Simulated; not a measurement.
A series of calculations on C₃H₄O₂

Part 1: Relaxation

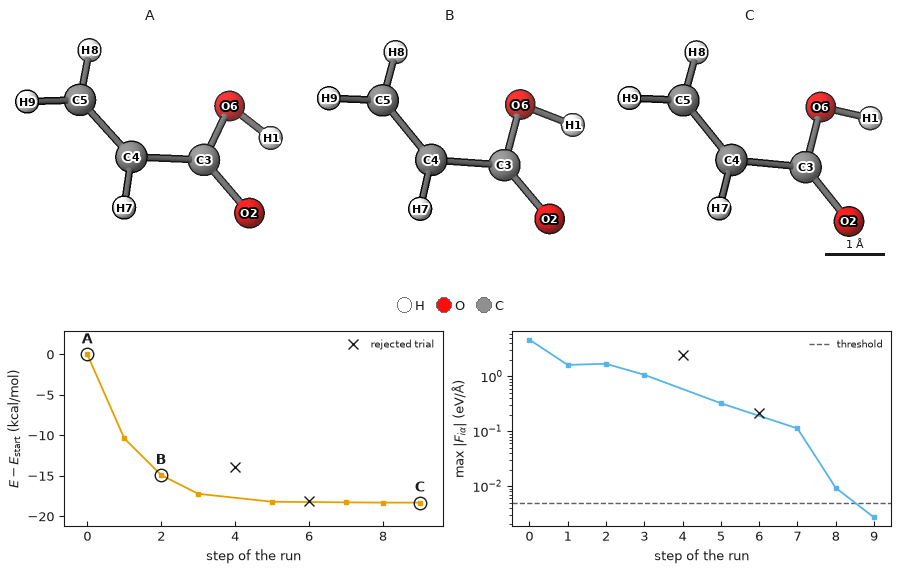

Frames of a relaxation of C₃H₄O₂ (started from a transition state, displaced along its imaginary mode), marked on the history of the run. A ball-and-stick model, seen at a tilt.

Method: RKS PBE0-D4/def2-TZVP. (force threshold 0.005 eV/Å; at most 200 steps)

What happens along the run?

Over 7 accepted moves (9 points after the start) the energy falls by 18.3 kcal/mol. Largest force component: 4.7 eV/Å at the start, 0.0027 eV/Å at the end. The line search rejected the trial steps at points 4, 6 of the run, counted from 0. The atom that moves furthest after the best rigid fit is H1 (0.40 Å). By element the largest moves are H 0.40 Å, O 0.19 Å, C 0.14 Å. Some distances before and after: H1–O6 0.902 → 0.967 Å, C3–C4 1.459 → 1.474 Å, O2–C3 1.210 → 1.204 Å. Bond angles that change, for instance: H1–O6–C3 84.7° → 106.1°, C4–C3–O6 126.0° → 113.8°, O2–C3–O6 110.6° → 122.5°. The run took 17 s on 4 threads of Arm Neoverse V2, on a shared host. From step 0 to 2: H1 moves most (0.28 Å), energy −14.9 kcal/mol. From step 2 to 9: H1 moves most (0.13 Å), energy −3.40 kcal/mol.

| step | E − E(0), kcal/mol | largest force component, eV/Å | note |
| --- | --- | --- | --- |
| 0 | 0.00 | 4.6767 |  |
| 1 | -10.36 | 1.6193 |  |
| 2 | -14.89 | 1.6986 |  |
| 3 | -17.20 | 1.0702 |  |
| 4 | -13.87 | 2.4221 | rejected |
| 5 | -18.19 | 0.3238 |  |
| 6 | -18.13 | 0.2108 | rejected |
| 7 | -18.26 | 0.1126 |  |
| 8 | -18.29 | 0.0093 |  |
| 9 | -18.29 | 0.0027 |  |

Part 2: Relaxation

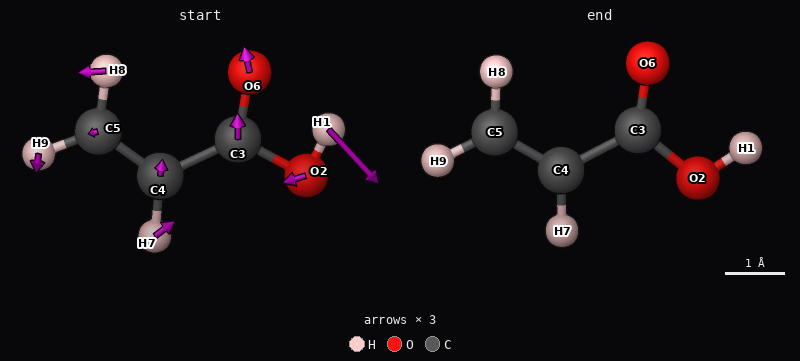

The structure of C3H4O2 (started from a transition state, displaced along its imaginary mode) before (left) and after (right) a relaxation, at one scale. The purple arrows give the displacements, magnified 3 times.

Style: ball-and-stick. Shown from a free direction.

Method: RKS PBE0-D4/def2-TZVP.

Input file:
```yaml
crystal:
  periodic: [false, false, false]
  atoms:
    - {symbol: H, position_ang: [-0.637729, -2.155497, 0.891107]}
    - {symbol: O, position_ang: [-1.099988, -1.420546, 1.130731]}
    - {symbol: C, position_ang: [-0.244569, -0.766754, 0.333129]}
    - {symbol: C, position_ang: [-0.271973, 0.678044, 0.098868]}
    - {symbol: C, position_ang: [0.647749, 1.168698, -0.727041]}
    - {symbol: O, position_ang: [0.546781, -1.535533, -0.161910]}
    - {symbol: H, position_ang: [-1.012185, 1.298012, 0.583671]}
    - {symbol: H, position_ang: [1.373132, 0.508389, -1.192830]}
    - {symbol: H, position_ang: [0.698784, 2.225186, -0.955626]}
basis:
  gaussian: {orbitals: def2-TZVP}
hamiltonian: {xc: pbe0, dispersion: d4}
relax: {f_tol: 0.005, max_steps: 200}
```

Launched with:
```bash
dft run in.yaml --threads 4 --pin off --events-out ev --progress --plain --max-ram 9574MiB
```

**Summarise the run.**

After 8 accepted moves (9 points after the start) the energy has fallen by 19.0 kcal/mol. Largest force component: 5.3 eV/Å at the start, 0.0011 eV/Å at the end. The line search rejected the trial step at point 4 of the run, counted from 0. The atom that moves furthest after the best rigid fit is H1 (0.44 Å). By element the largest moves are H 0.44 Å, O 0.16 Å, C 0.16 Å. Near-neighbour distances that change, for instance: H1–O2 0.901 → 0.967 Å, C3–C4 1.464 → 1.477 Å, C3–O6 1.209 → 1.203 Å, O2–C3 1.340 → 1.345 Å. Among the angles between lasting bonds that change: H1–O2–C3 85.0° → 106.5°, O2–C3–C4 124.4° → 111.3°, O2–C3–O6 110.6° → 122.7°.

Part 3: Reaction

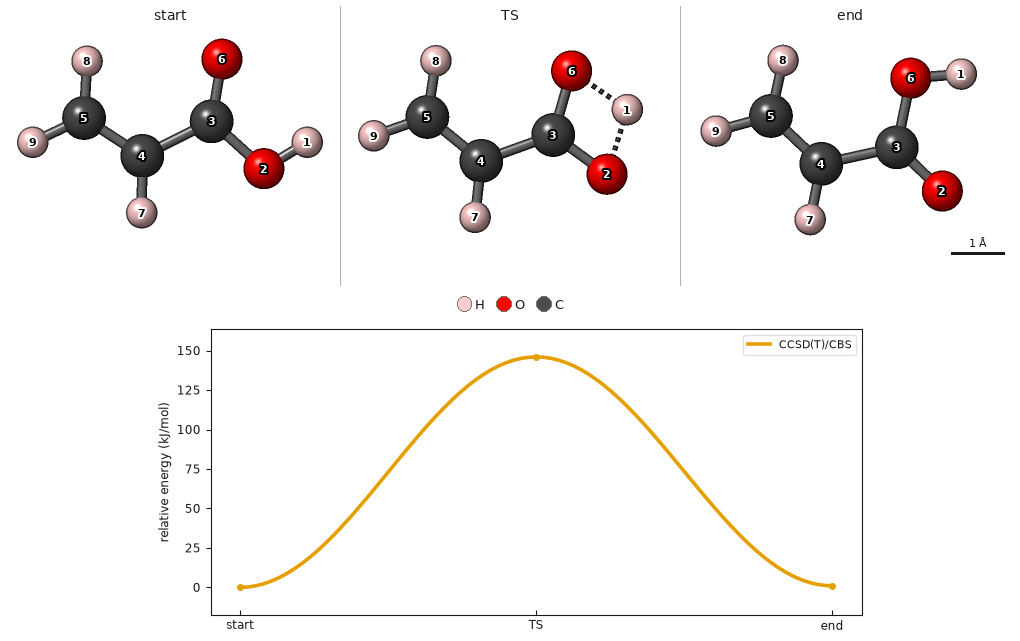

A reaction step of C₃H₄O₂, with its energy diagram. A ball-and-stick model, seen face on. Dashed sticks mark bonds that form or break.

Stationary points at PBE0-D4/def2-TZVP, single-point energies with CCSD(T)/CBS (def2-TZVPP where no basis is named). The energies are electronic, without zero-point or thermal terms, and both ends are the minima reached downhill from the saddle, with any fragments still in contact. CCSD(T)/CBS stands for a frozen-core estimate: MP2 correlation extrapolated from def2-TZVPP and def2-QZVPP, CCSD(T) minus MP2 from the smaller set.

> Describe the step and its energetics.

From the start over the saddle to the end, a bond forms: H1–O6 (2.27 → 1.29 → 0.97 Å). A bond breaks: H1–O2 (0.97 → 1.29 → 2.26 Å). The saddle has one imaginary mode, 1899i cm⁻¹. With CCSD(T)/CBS the barrier is 146.0 kJ/mol from the start and 145.0 kJ/mol from the end, and the end lies 1.0 kJ/mol above the start.
